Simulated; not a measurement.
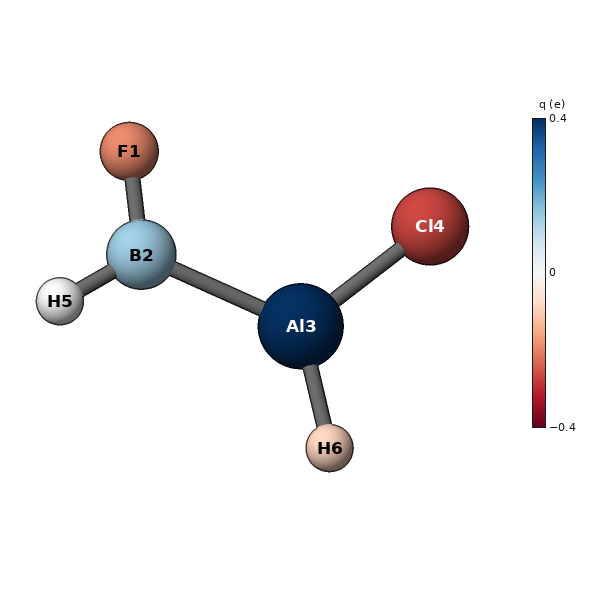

Atoms are coloured by their Mulliken charges. The geometry was computed by an optimisation with PBE0-D4/def2-TZVP. No frequency run is at hand to confirm it as a minimum. Level of theory: RKS PBE0-D4/def2-TZVP.

> Which atom carries the highest charge (most positive or least negative)?

Al3 (0.40 e).

> And the lowest?

Cl4 (−0.27 e).

List the Mulliken charges.

```csv
atom,value (e)
F1,−0.19
B2,0.15
Al3,0.40
Cl4,−0.27
H5,0.00
H6,−0.09
```

Mulliken values depend strongly on the basis set and can even reverse the polarity of a bond.

Run time: the PBE0-D4/def2-TZVP relaxation behind this (6 atoms in its input) needed 31 s of wall time on 2 threads (processor not recorded). The program was a development build.
